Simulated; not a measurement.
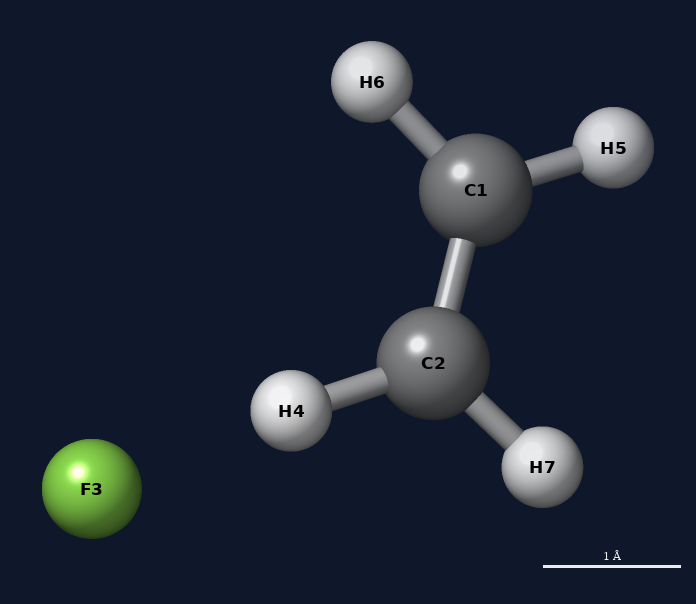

Numbered structure. The species has charge −1 and is a spin singlet. The geometry was computed by an optimisation with PBE-D4/def2-SVPD. No frequency run is at hand to confirm it as a minimum.

Give these bond angles: C2–C1–H5, C2–C1–H6, H5–C1–H6, C1–C2–H4, C1–C2–H7, H4–C2–H7.

| angle | degrees |
| --- | --- |
| C2–C1–H5 | 123.2 |
| C2–C1–H6 | 120.7 |
| H5–C1–H6 | 116.1 |
| C1–C2–H4 | 124.4 |
| C1–C2–H7 | 117.9 |
| H4–C2–H7 | 117.7 |

Time and hardware: the calculation behind this (7 atoms in its input) took 24 s of wall time on 2 threads of Arm Neoverse V1. The host was shared, and the program was a development build.
